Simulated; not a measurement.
# Ta3I: a trial structure relaxed, part 2 of 3

Where does this trial cell of Ta3I go when cell and atoms are let free?

DFT PBE, scalar-relativistic, plane waves, PAW.

### Step 3. Rough relaxation on the coarse mesh

Input file input.yaml:

```yaml
crystal:
  lattice:
    - [-3.0577239, 3.0577239, 3.0577239]
    - [3.0577239, -3.0577239, 3.0577239]
    - [3.0577239, 3.0577239, -3.0577239]
  atoms:
    - { symbol: Ta, position: [0.0, 0.5, 0.5] }
    - { symbol: Ta, position: [0.5, 0.0, 0.5] }
    - { symbol: Ta, position: [0.5, 0.5, 0.0] }
    - { symbol: I, position: [0.0, 0.0, 0.0] }
basis:
  ecutwfc: 420
kpoints:
  mp_grid: { grid: [4, 4, 4] }
hamiltonian:
  xc: pbe
scf:
  occupations: { method: gaussian, width: 0.1 }
  lower_state_search: "off"
output:
  forces: true
  stress: true
  eigenvalues: true
relax:
  adjacent_minimum: "off"
  f_tol: 0.04
  max_steps: 70
  cell: { stress_tol: 0.4 }
```

The run is started by

```sh
$ dft run input.yaml --threads 1 --pin off --max-ram 2048MiB --backend cpu --events-out ev --progress --plain --runs-dir out
```

The log of the run:

```text
Warning: RAYON_NUM_THREADS=1 ignored (pool sized by the plan → 1); use --threads N
Engine: dft, aarch64-unknown-linux-gnu
Pseudopotentials: kind: paw
Pseudopotential: Ta, paw, valence charge 13, recommended cutoff 420 eV (normal), Ta.paw
Pseudopotential: I, paw, valence charge 17, recommended cutoff 420 eV (normal), I.paw
Functional definition: PBE
  parameter kappa = 0.804
  parameter beta = 0.06672455060314922
  exchange = pbe_x(kappa = kappa, mu = beta*pi^2/3)
  correlation = pbe_c(beta = beta)
Crystal: 4 atoms, lattice volume = 114.355 Å³
Basis set: ecut = 420 eV, 2243 PW (Γ), exchange–correlation on 72×72×72 points (8 copies of the dense FFT grid, shifted against one another)
Bands: 34, of which v1, the nominal top of the filled ones, is band 28 counted from 1 (27 counted from 0)
Symmetry: 48 space group operations
Space group: Im-3m (ITA 229), of the structure as read, at distance tolerance 4.9e-5 Å
k-points: 8 of 64
Non-local potential: Ta, projectors of the file, l = 0: 3, l = 1: 2, l = 2: 2, l = 3: 1
Non-local potential: I, projectors of the file, l = 0: 2, l = 1: 2, l = 2: 2, l = 3: 2
PAW form: soft (Blöchl's): semilocal exchange-correlation on the pseudo side does not see the compensation charge
PAW one-centre angular grid: Ta, 590 points (default); XC on 64 Gauss nodes
PAW one-centre angular grid: I, 590 points (default); XC on 64 Gauss nodes
Initial density: superposition of atomic densities (neutral atoms: chi_scale 0, normalization atom), corrected by the library's trained network
Initial wavefunctions: pseudopotential atomic-orbital guess
Functional: x = pbe(κ = 0.804, μ = 0.2195149727645171), c = pbe(β = 0.06672455060314922)
SCF iter   1: F=—  HF=-37302.238539 eV  |F-HF|=—  |Δ(HF+E_count)|=         —  Δρ=4.55e-3  dr2=1.93e-2  ethr=1.77e-3  ⟨swp⟩=5.5  Hψ=1162  notcnv=0
preconditioner: auto → Kerker (q_TF=auto, 2.422 Å⁻¹)  [metal: Δε(μ)=0.088 eV  Ē_g=4.721 eV  σ=0.100 eV  W_gap=0.40  n_scr=18 (ndim 8)  ℏωp=16.3 eV  f_vac=0.000  D(μ)=11.43/eV (n_scr^D=140)]
SCF iter   2: F=—  HF=-37302.236360 eV  |F-HF|=—  |Δ(HF+E_count)|=   2.18e-3  Δρ=2.35e-3  dr2=5.61e-3  ethr=3.45e-5  ⟨swp⟩=2.9  Hψ=579  notcnv=0
SCF iter   3: F=—  HF=-37302.236276 eV  |F-HF|=—  |Δ(HF+E_count)|=   8.35e-5  Δρ=5.19e-4  dr2=3.42e-4  ethr=1.00e-5  ⟨swp⟩=2.0  Hψ=338  notcnv=0
SCF iter   4: F=—  HF=-37302.236310 eV  |F-HF|=—  |Δ(HF+E_count)|=   3.41e-5  Δρ=1.37e-4  dr2=2.67e-5  ethr=6.12e-7  ⟨swp⟩=2.1  Hψ=379  notcnv=0
SCF iter   5: F=—  HF=-37302.236322 eV  |F-HF|=—  |Δ(HF+E_count)|=   1.15e-5  Δρ=3.98e-5  dr2=2.44e-6  ethr=4.77e-8  ⟨swp⟩=2.1  Hψ=427  notcnv=0
SCF iter   6: F=—  HF=-37302.236323 eV  |F-HF|=—  |Δ(HF+E_count)|=   8.23e-7  Δρ=9.26e-6  dr2=1.11e-7  ethr=4.35e-9  ⟨swp⟩=2.0  Hψ=377  notcnv=0
SCF iter   7: F=-37302.236323 eV  HF=-37302.236323 eV  |F-HF|=1.64e-9  |Δ(HF+E_count)|=   6.05e-8  Δρ=2.50e-6  dr2=6.15e-9  ethr=1.79e-10  ⟨swp⟩=7.6  Hψ=1155  notcnv=0
SCF 1 converged in 7 iterations: F = -37302.236323 eV  dr2 = 6.15e-9
relax step   1: F+E_penalty+E_count = -37302.23632283 eV  Δ(F+E_penalty+E_count) = +0.000e0 eV  max|allowed force component| = 6.484e-29 eV/Å  Δτ_max = 0.0000 Å  P = -16.688 GPa  Ω = 114.355 Å³  (7 SCF iters, dr2 threshold 1.00e-7 eV, accepted)
Crystal: 4 atoms, lattice volume = 98.433 Å³
Basis set: ecut = 420 eV, 1961 PW (Γ), exchange–correlation on 72×72×72 points (8 copies of the dense FFT grid, shifted against one another)
Initial density: handed on by an earlier stage of this run
Initial wavefunctions: those handed on with the density
iter 1 solved again at ethr=1.35e-3 eV; its pass at ethr=3.10e-3 eV (dr2=7.58e-1 eV) is discarded
SCF iter   1: F=—  HF=-37303.820015 eV  |F-HF|=—  |Δ(HF+E_count)|=         —  Δρ=1.51e-2  dr2=7.48e-1  ethr=1.35e-3  ⟨swp⟩=1.0  Hψ=1486  notcnv=0
preconditioner: auto → Kerker (q_TF=auto, 2.484 Å⁻¹)  [metal: Δε(μ)=0.060 eV  Ē_g=4.982 eV  σ=0.100 eV  W_gap=0.33  n_scr=18 (ndim 8)  ℏωp=17.6 eV  f_vac=0.000  D(μ)=7.08/eV (n_scr^D=78)]
SCF iter   2: F=—  HF=-37303.683417 eV  |F-HF|=—  |Δ(HF+E_count)|=   1.37e-1  Δρ=9.10e-3  dr2=2.90e-1  ethr=1.34e-3  ⟨swp⟩=2.1  Hψ=303  notcnv=0
SCF iter   3: F=—  HF=-37303.603582 eV  |F-HF|=—  |Δ(HF+E_count)|=   7.98e-2  Δρ=2.06e-3  dr2=2.74e-3  ethr=5.18e-4  ⟨swp⟩=2.6  Hψ=470  notcnv=0  defer=4
SCF iter   4: F=—  HF=-37303.603733 eV  |F-HF|=—  |Δ(HF+E_count)|=   1.51e-4  Δρ=5.67e-4  dr2=3.18e-4  ethr=4.89e-6  ⟨swp⟩=2.4  Hψ=426  notcnv=0  defer=4
SCF iter   5: F=—  HF=-37303.603759 eV  |F-HF|=—  |Δ(HF+E_count)|=   2.59e-5  Δρ=1.40e-4  dr2=2.29e-5  ethr=5.69e-7  ⟨swp⟩=2.4  Hψ=382  notcnv=0  defer=4
SCF iter   6: F=—  HF=-37303.603762 eV  |F-HF|=—  |Δ(HF+E_count)|=   3.09e-6  Δρ=2.69e-5  dr2=9.29e-7  ethr=4.09e-8  ⟨swp⟩=2.0  Hψ=358  notcnv=0  defer=4
SCF iter   7: F=-37303.603762 eV  HF=-37303.603762 eV  |F-HF|=5.31e-10  |Δ(HF+E_count)|=   8.80e-8  Δρ=5.24e-6  dr2=2.22e-8  ethr=7.14e-10  ⟨swp⟩=9.5  Hψ=1196  notcnv=0
SCF 2 converged in 7 iterations: F = -37303.603762 eV  dr2 = 2.22e-8
relax step   2: F+E_penalty+E_count = -37303.60376197 eV  Δ(F+E_penalty+E_count) = -1.367e0 eV  max|allowed force component| = 1.735e-29 eV/Å  Δτ_max = 0.0000 Å  P = -9.587 GPa  Ω = 98.433 Å³  energy of the carried Pulay correction = +2.929e-3 eV  (7 SCF iters, dr2 threshold 4.00e-7 eV, accepted)
Crystal: 4 atoms, lattice volume = 84.282 Å³
Basis set: ecut = 420 eV, 1601 PW (Γ), exchange–correlation on 72×72×72 points (8 copies of the dense FFT grid, shifted against one another)
iter 1 solved again at ethr=9.76e-4 eV; its pass at ethr=3.10e-3 eV (dr2=5.46e-1 eV) is discarded
SCF iter   1: F=—  HF=-37304.014943 eV  |F-HF|=—  |Δ(HF+E_count)|=         —  Δρ=1.48e-2  dr2=5.44e-1  ethr=9.76e-4  ⟨swp⟩=1.1  Hψ=1508  notcnv=0
preconditioner: auto → Kerker (q_TF=auto, 2.549 Å⁻¹)  [metal: Δε(μ)=0.034 eV  Ē_g=5.664 eV  σ=0.100 eV  W_gap=0.19  n_scr=18 (ndim 8)  ℏωp=19.0 eV  f_vac=0.000  D(μ)=5.66/eV (n_scr^D=54)]
SCF iter   2: F=—  HF=-37303.910360 eV  |F-HF|=—  |Δ(HF+E_count)|=   1.05e-1  Δρ=9.00e-3  dr2=2.11e-1  ethr=9.72e-4  ⟨swp⟩=2.1  Hψ=304  notcnv=0
SCF iter   3: F=—  HF=-37303.848399 eV  |F-HF|=—  |Δ(HF+E_count)|=   6.20e-2  Δρ=1.52e-3  dr2=1.18e-3  ethr=3.77e-4  ⟨swp⟩=2.6  Hψ=462  notcnv=0  defer=4
SCF iter   4: F=—  HF=-37303.848538 eV  |F-HF|=—  |Δ(HF+E_count)|=   1.39e-4  Δρ=4.31e-4  dr2=1.36e-4  ethr=2.11e-6  ⟨swp⟩=2.2  Hψ=449  notcnv=0  defer=4
SCF iter   5: F=—  HF=-37303.848552 eV  |F-HF|=—  |Δ(HF+E_count)|=   1.43e-5  Δρ=8.41e-5  dr2=4.72e-6  ethr=2.43e-7  ⟨swp⟩=2.6  Hψ=453  notcnv=0  defer=4
SCF iter   6: F=-37303.848553 eV  HF=-37303.848553 eV  |F-HF|=9.91e-8  |Δ(HF+E_count)|=   1.15e-6  Δρ=1.29e-5  dr2=1.76e-7  ethr=7.14e-10  ⟨swp⟩=9.5  Hψ=1308  notcnv=0
SCF 3 converged in 6 iterations: F = -37303.848553 eV  dr2 = 1.76e-7
relax step   3: F+E_penalty+E_count = -37303.84855313 eV  Δ(F+E_penalty+E_count) = -2.448e-1 eV  max|allowed force component| = 2.483e-29 eV/Å  Δτ_max = 0.0000 Å  P = +6.478 GPa  Ω = 84.282 Å³  energy of the carried Pulay correction = +5.929e-3 eV  (6 SCF iters, dr2 threshold 4.00e-7 eV, accepted)
Crystal: 4 atoms, lattice volume = 89.468 Å³
Basis set: ecut = 420 eV, 1745 PW (Γ), exchange–correlation on 72×72×72 points (8 copies of the dense FFT grid, shifted against one another)
iter 1 solved again at ethr=1.81e-4 eV; its pass at ethr=3.10e-3 eV (dr2=1.01e-1 eV) is discarded
SCF iter   1: F=—  HF=-37303.956248 eV  |F-HF|=—  |Δ(HF+E_count)|=         —  Δρ=6.05e-3  dr2=1.01e-1  ethr=1.81e-4  ⟨swp⟩=1.4  Hψ=1466  notcnv=0
preconditioner: auto → Kerker (q_TF=auto, 2.523 Å⁻¹)  [metal: Δε(μ)=0.056 eV  Ē_g=5.641 eV  σ=0.100 eV  W_gap=0.29  n_scr=18 (ndim 8)  ℏωp=18.4 eV  f_vac=0.000  D(μ)=6.99/eV (n_scr^D=78)]
SCF iter   2: F=—  HF=-37303.937715 eV  |F-HF|=—  |Δ(HF+E_count)|=   1.85e-2  Δρ=3.63e-3  dr2=3.66e-2  ethr=1.80e-4  ⟨swp⟩=1.2  Hψ=292  notcnv=0
SCF iter   3: F=—  HF=-37303.927361 eV  |F-HF|=—  |Δ(HF+E_count)|=   1.04e-2  Δρ=6.28e-4  dr2=2.94e-4  ethr=6.54e-5  ⟨swp⟩=2.0  Hψ=384  notcnv=0
SCF iter   4: F=—  HF=-37303.927339 eV  |F-HF|=—  |Δ(HF+E_count)|=   2.19e-5  Δρ=1.95e-4  dr2=2.57e-5  ethr=5.25e-7  ⟨swp⟩=2.2  Hψ=489  notcnv=0  defer=1
SCF iter   5: F=—  HF=-37303.927344 eV  |F-HF|=—  |Δ(HF+E_count)|=   5.20e-6  Δρ=4.30e-5  dr2=1.34e-6  ethr=4.58e-8  ⟨swp⟩=2.1  Hψ=433  notcnv=0  defer=1
SCF iter   6: F=-37303.927345 eV  HF=-37303.927345 eV  |F-HF|=4.66e-9  |Δ(HF+E_count)|=   3.57e-7  Δρ=6.46e-6  dr2=3.70e-8  ethr=7.14e-10  ⟨swp⟩=8.5  Hψ=1245  notcnv=0
SCF 4 converged in 6 iterations: F = -37303.927345 eV  dr2 = 3.70e-8
relax step   4: F+E_penalty+E_count = -37303.92734464 eV  Δ(F+E_penalty+E_count) = -7.879e-2 eV  max|allowed force component| = 1.126e-29 eV/Å  Δτ_max = 0.0000 Å  P = -1.125 GPa  Ω = 89.468 Å³  energy of the carried Pulay correction = +4.781e-3 eV  (6 SCF iters, dr2 threshold 4.00e-7 eV, accepted)
Crystal: 4 atoms, lattice volume = 88.588 Å³
iter 1 solved again at ethr=4.13e-6 eV; its pass at ethr=3.10e-3 eV (dr2=2.31e-3 eV) is discarded
SCF iter   1: F=—  HF=-37303.931436 eV  |F-HF|=—  |Δ(HF+E_count)|=         —  Δρ=9.87e-4  dr2=2.63e-3  ethr=4.13e-6  ⟨swp⟩=2.0  Hψ=1340  notcnv=0
preconditioner: auto → Resta (q_TF=auto, 2.528 Å⁻¹)  ε∞=11.8  [insulator: Δε(μ)=0.132 eV  Ē_g=5.619 eV  σ=0.100 eV  W_gap=0.51  n_scr=18 (ndim 8)  ℏωp=18.5 eV  f_vac=0.000  D(μ)=6.50/eV (n_scr^D=78)  ε∞_Penn≈11.8]
SCF iter   2: F=—  HF=-37303.930884 eV  |F-HF|=—  |Δ(HF+E_count)|=   5.52e-4  Δρ=5.21e-4  dr2=7.29e-4  ethr=4.13e-6  ⟨swp⟩=1.9  Hψ=321  notcnv=0
SCF iter   3: F=—  HF=-37303.930674 eV  |F-HF|=—  |Δ(HF+E_count)|=   2.11e-4  Δρ=8.43e-5  dr2=6.73e-6  ethr=1.30e-6  ⟨swp⟩=2.0  Hψ=355  notcnv=0
SCF iter   4: F=—  HF=-37303.930666 eV  |F-HF|=—  |Δ(HF+E_count)|=   7.39e-6  Δρ=2.26e-5  dr2=3.02e-7  ethr=1.20e-8  ⟨swp⟩=2.2  Hψ=436  notcnv=0
iter 5 did not close the SCF: its close was put off for the readings that it lacked (scf_convergence_deferred on its scf_iter line)
SCF iter   5: F=-37303.930666 eV  HF=-37303.930666 eV  |F-HF|=4.21e-9  |Δ(HF+E_count)|=   8.13e-8  Δρ=5.50e-6  dr2=1.95e-8  ethr=5.39e-10  ⟨swp⟩=2.0  Hψ=428  notcnv=0
SCF iter   6: F=-37303.930666 eV  HF=-37303.930666 eV  |F-HF|=1.60e-10  |Δ(HF+E_count)|=   5.47e-9  Δρ=5.51e-7  dr2=1.94e-10  ethr=3.47e-11  ⟨swp⟩=3.2  Hψ=998  notcnv=0
SCF 5 converged in 6 iterations: F = -37303.930666 eV  dr2 = 1.94e-10
relax step   5: F+E_penalty+E_count = -37303.93066628 eV  Δ(F+E_penalty+E_count) = -3.322e-3 eV  max|allowed force component| = 5.861e-29 eV/Å  Δτ_max = 0.0000 Å  P = -0.006 GPa  Ω = 88.588 Å³  energy of the carried Pulay correction = +4.971e-3 eV  (6 SCF iters, dr2 threshold 4.00e-7 eV, accepted)
Initial wavefunctions: pseudopotential atomic-orbital guess (no wavefunctions were taken with the density)
iter 1 solved again at ethr=1.01e-7 eV; its pass at ethr=3.10e-3 eV (dr2=5.68e-5 eV) is discarded
SCF iter   1: F=—  HF=-37303.928275 eV  |F-HF|=—  |Δ(HF+E_count)|=         —  Δρ=1.60e-4  dr2=2.62e-6  ethr=1.01e-7  ⟨swp⟩=3.6  Hψ=1948  notcnv=0
preconditioner: auto → Resta (q_TF=auto, 2.528 Å⁻¹)  ε∞=11.8  [insulator: Δε(μ)=0.136 eV  Ē_g=5.631 eV  σ=0.100 eV  W_gap=0.50  n_scr=18 (ndim 8)  ℏωp=18.5 eV  f_vac=0.000  D(μ)=6.56/eV (n_scr^D=78)  ε∞_Penn≈11.8]
SCF iter   2: F=—  HF=-37303.928268 eV  |F-HF|=—  |Δ(HF+E_count)|=   6.80e-6  Δρ=8.27e-5  dr2=6.95e-7  ethr=4.68e-9  ⟨swp⟩=2.0  Hψ=413  notcnv=0
SCF iter   3: F=—  HF=-37303.928270 eV  |F-HF|=—  |Δ(HF+E_count)|=   1.37e-6  Δρ=8.72e-6  dr2=1.25e-8  ethr=1.24e-9  ⟨swp⟩=2.1  Hψ=457  notcnv=0
iter 4 did not close the SCF: its close was put off for the readings that it lacked (scf_convergence_deferred on its scf_iter line)
SCF iter   4: F=-37303.928270 eV  HF=-37303.928270 eV  |F-HF|=2.18e-11  |Δ(HF+E_count)|=   1.92e-8  Δρ=9.53e-7  dr2=3.32e-10  ethr=2.23e-11  ⟨swp⟩=2.1  Hψ=379  notcnv=0
iter 5 did not close the SCF: its close was put off for the readings that it lacked (scf_convergence_deferred on its scf_iter line)
SCF iter   5: F=-37303.928270 eV  HF=-37303.928270 eV  |F-HF|=2.18e-11  |Δ(HF+E_count)|=  3.64e-11  Δρ=1.35e-7  dr2=1.00e-11  ethr=1.00e-12  ⟨swp⟩=2.1  Hψ=381  notcnv=0
SCF iter   6: F=-37303.928270 eV  HF=-37303.928270 eV  |F-HF|=1.46e-11  |Δ(HF+E_count)|=  2.91e-11  Δρ=1.61e-8  dr2=4.11e-13  ethr=1.00e-12  ⟨swp⟩=3.1  Hψ=861  notcnv=0
SCF 6 converged in 6 iterations: F = -37303.928270 eV  dr2 = 4.11e-13
relax step   6: F+E_penalty+E_count = -37303.92826968 eV  Δ(F+E_penalty+E_count) = +2.397e-3 eV  max|allowed force component| = 6.175e-29 eV/Å  Δτ_max = 0.0000 Å  P = -0.032 GPa  Ω = 88.588 Å³  stress off target by 3.16e-2 GPa  SCF on the basis re-selected at this cell (its energy is not comparable with the rows above)  (6 SCF iters)
basis re-selected at this cell: Δ(F+E_penalty+E_count) = +2.397e-3 eV, ΔP = -0.026 GPa vs the last step (what re-selecting the basis moved, of the pressure what is left beyond the Pulay correction that the steps carried, after the strain that the cell walked since its last selection, with what the two solves' SCF thresholds leave and, on support functions, any second-order correction that the steps lacked; it is no measure of the basis error at this ecutwfc). This SCF's stress stands 3.16e-2 GPa from its target on what of the cell is left free (relax.cell.stress_tol is 4.00e-1 GPa) and its largest allowed force component is 6.18e-29 eV/Å (relax.f_tol is 4.00e-2 eV/Å): within both
SCF converged after 6 iterations
Free energy (F): -37303.928270 eV
Harris-Foulkes:  -37303.928270 eV  (|F-HF|=1.46e-11)
Internal energy: -37303.895463 eV  (E = F + TS)
E sigma→0 (E₀):  -37303.911866 eV
Entropy (-TS):   -0.032807 eV (-8.202 meV/atom)
Fermi energy:    15.703536 eV
--- Per-component energies (eV) ---
  E_band       = -716.056158
  E_kinetic    = 1285.308008
  E_local      = -3554.654328  (includes V_loc(G=0)·N_el)
  E_nonlocal   = -44.055611
  E_hartree    = 1544.970295
  E_xc         = -780.517991
  E_vxc        = -737.241714  (∫ρ·V_xc dr)
  E_paw        = -30006.396736  (= ΣΔE_a)
  E_vpaw       = -755.353598  (= ΣTr[D̂ρ^β])
  E_aug_tail   = 0.000525  (compensation charges beyond the density's cutoff)
  E_ewald      = -5748.549623
  E_smearing   = -0.032807  (= −TS)
  E_closure    = -0.000000  (closes the sum)
  Σ components = -37303.928270   (vs F -37303.928270, Δ=0.00e0)
--- Forces (eV/Å), atoms counted from 1 ---
  atom   1  Ta     0.00000000    -0.00000000    -0.00000000
  atom   2  Ta     0.00000000    -0.00000000    -0.00000000
  atom   3  Ta     0.00000000    -0.00000000     0.00000000
  atom   4  I     -0.00000000     0.00000000     0.00000000
  max |Σ_I F_I| component: 1.88e-28 eV/Å
--- Stress (GPa, compression-positive) ---
       -0.031570       0.000000       0.000000
        0.000000      -0.031570      -0.000000
       -0.000000       0.000000      -0.031570
  P = ⅓ Tr σ = -0.0316 GPa (-0.316 kbar)
--- Band table (eV; the first three rows and the last of 8) ---
  k-point 0: bands = ["-52.2670", "-52.1736", "-52.1736", "-31.8243", "-31.8243", "-31.7958", "-31.7958", "-31.7958", "-19.0524", "-19.0524", "-19.0524", "-19.0304", "-19.0304", "-19.0304", "-18.1468", "-18.1468", "-18.1468", "-0.1805", "10.5801", "10.6857", "10.6857", "10.6857", "12.1869", "12.1869", "12.1869", "13.3678", "13.3678", "15.7462", "15.7462", "18.0410", "18.0410", "18.0410", "18.1275", "19.7195"]
  k-point 1: bands = ["-52.2550", "-52.1855", "-52.1738", "-31.8251", "-31.8246", "-31.7958", "-31.7958", "-31.7958", "-19.0539", "-19.0434", "-19.0295", "-19.0196", "-18.9291", "-18.9231", "-18.2900", "-18.2832", "-18.1479", "0.0582", "8.8770", "9.7858", "10.0565", "11.8310", "12.7611", "13.3540", "13.4950", "13.7820", "14.0213", "15.9613", "16.6752", "17.0169", "17.5815", "17.5895", "17.6444", "18.6456"]
  k-point 2: bands = ["-52.2355", "-52.2049", "-52.1740", "-31.8260", "-31.8249", "-31.7958", "-31.7958", "-31.7957", "-19.0560", "-19.0555", "-19.0285", "-19.0085", "-18.6214", "-18.6179", "-18.6155", "-18.5981", "-18.1491", "0.3197", "8.0200", "9.1503", "9.7047", "12.8357", "13.6386", "14.0212", "14.8405", "15.1519", "15.2504", "15.3758", "15.7097", "16.0293", "16.0972", "16.5294", "16.9067", "17.6419"]
  k-point 7: bands = ["-52.2350", "-52.2350", "-52.1440", "-31.8243", "-31.8243", "-31.7957", "-31.7957", "-31.7957", "-19.1336", "-19.1336", "-19.1336", "-18.9533", "-18.9533", "-18.9533", "-18.1478", "-18.1478", "-18.1478", "0.0562", "9.8417", "9.8417", "9.8417", "11.8895", "11.8895", "13.7407", "13.7407", "13.7407", "13.9466", "15.5732", "15.5732", "17.3503", "17.3503", "17.3503", "18.3297", "19.2070"]
--- Relaxed structure (5 steps of the walk, 5 accepted, 1 SCFs on fresh bases) ---
  F+E_penalty+E_count = -37303.92826968 eV   max|allowed force component| = 6.175e-29 eV/Å   (the final SCF, on the basis selected at the relaxed cell)
  cell:  # Å, volume = 88.5884 Å³
    - [-2.8082709717383354, 2.8082709717383354, 2.8082709717383354]
    - [2.8082709717383354, -2.8082709717383354, 2.8082709717383354]
    - [2.8082709717383354, 2.8082709717383354, -2.8082709717383354]
  atoms:
    - { symbol: Ta, position: [-5.06834886507355e-34, 0.49999999999999994, 0.49999999999999994] }
    - { symbol: Ta, position: [0.49999999999999994, 4.459711788714891e-34, 0.49999999999999994] }
    - { symbol: Ta, position: [0.49999999999999994, 0.49999999999999994, -1.4768559194481384e-34] }
    - { symbol: I, position: [5.970523019167259e-35, -7.427068195252744e-34, -5.0716640591237645e-34] }
```

It took 12 s on 1 thread of Arm Neoverse V2, shared host; peak memory 0.36 GiB.

The steps of the relaxation:

| step | energy from step 1 (eV/cell) | largest force component (eV/Å) | pressure (GPa) | volume (Å³) |
| --- | --- | --- | --- | --- |
| 1 | 0.0000 | 0.0000 | -16.69 | 114.35 |
| 2 | -1.3674 | 0.0000 | -9.59 | 98.43 |
| 3 | -1.6122 | 0.0000 | 6.48 | 84.28 |
| 4 | -1.6910 | 0.0000 | -1.12 | 89.47 |
| 5 | -1.6943 | 0.0000 | -0.01 | 88.59 |
| 6 | -1.6919 | 0.0000 | -0.03 | 88.59 |

Step 1 is the start. Step 6 repeats the geometry before it on a plane-wave basis chosen anew for that cell, so its energy need not be comparable with the rows above.

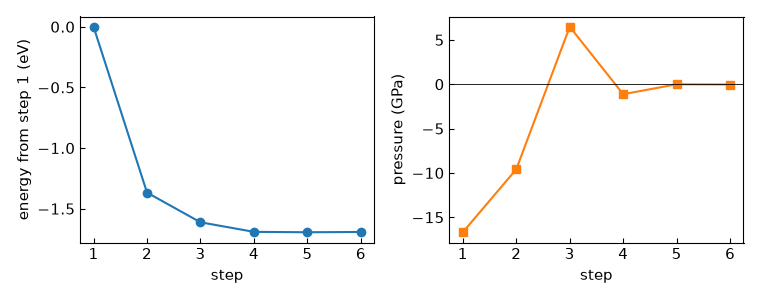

Energy and pressure along the relaxation.

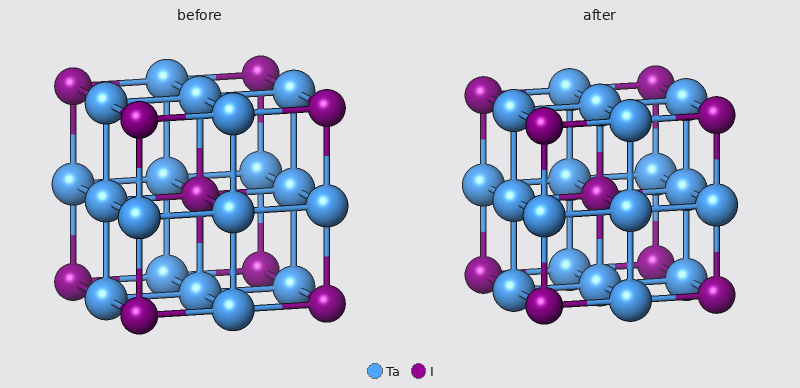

Before and after, at one scale.

Lengths and angles in the start's conventional setting:

|  | before | after | change |
| --- | --- | --- | --- |
| a (Å) | 6.115 | 5.617 | -8.2 % |
| b (Å) | 6.115 | 5.617 | -8.2 % |
| c (Å) | 6.115 | 5.617 | -8.2 % |
| volume (Å³/atom) | 28.59 | 22.15 | -22.5 % |
| shortest distance (Å) | 3.058 | 2.808 | -8.2 % |
| space group (0.01 Å) | Im-3m | Im-3m | same |

The run keeps the 48 symmetry operations of the start, so it could not have lowered the symmetry.

(Part 2 of 3 ends here.)
